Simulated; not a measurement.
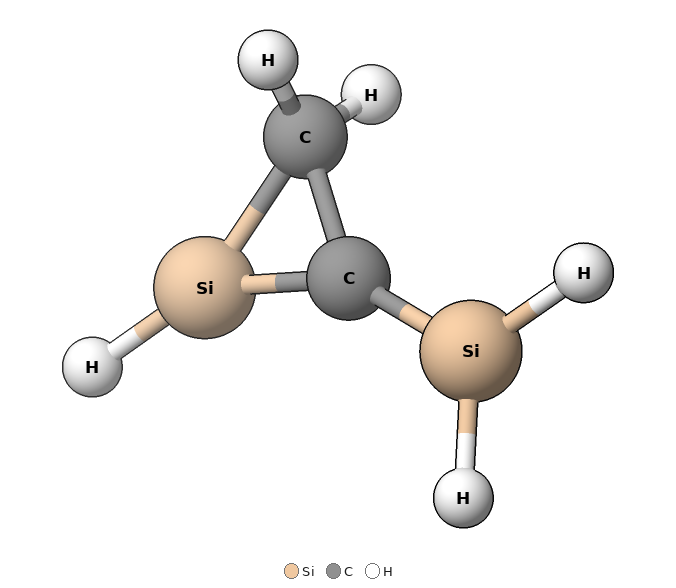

State: charge +1, singlet. The geometry was computed by an optimisation with PBE0-D4/def2-TZVP. No frequency run is at hand to confirm it as a minimum. Level of theory: RKS PBE-D4/def2-TZVPP.

Computed properties:

The species is C2H5Si2(+).
- dispersion correction: −19.6 kJ/mol

The PBE-D4/def2-TZVPP run behind this (9 atoms in its input) took 3.4 s (wall time) on 2 threads of Arm Neoverse V1. The host was shared, and the program was a development build.
